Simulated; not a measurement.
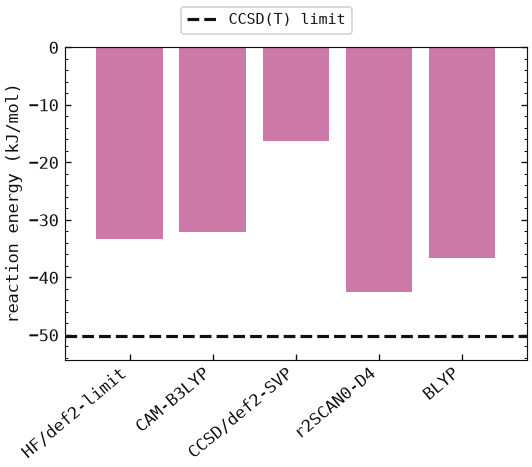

Electronic reaction energy of C₂H₅BO (OC1BC1) + HBr (Br) → C₂H₄BBr (BrC1BC1) + H₂O (O) (SMILES in brackets) at several levels (functionals in def2-TZVPP unless a basis is named), isolated molecules at PBE0-D4 triple-zeta geometries, minima by their frequencies, no zero-point or thermal terms. The line is frozen-core CCSD(T) at the basis limit (MP2 extrapolated from triple and quadruple zeta, plus CCSD(T) less MP2 in a smaller set). No dispersion term is added to CAM-B3LYP and BLYP. The distance of CCSD/def2-SVP to the limit includes basis error. The limit lies 4.5 kJ/mol from CCSD(T)/def2-TZVPP, so the line itself is uncertain by a part of that.

### What do zero-point energy and temperature add?

Zero-point change 4.2 kJ/mol; at 298.15 K and 1 bar the CCSD(T) limit plus thermal terms gives an enthalpy of reaction of −44.8 and a free energy of −48.1 kJ/mol (harmonic PBE0-D4 modes, ideal gas).

### What range do the values span, the line included?

From −50.3 kJ/mol (CCSD(T) limit) to −16.2 kJ/mol (CCSD/def2-SVP).

Known limits of this run: no scalar relativity up to krypton; outer-core shells are correlated without core-valence functions, which makes the correlated values less sure.
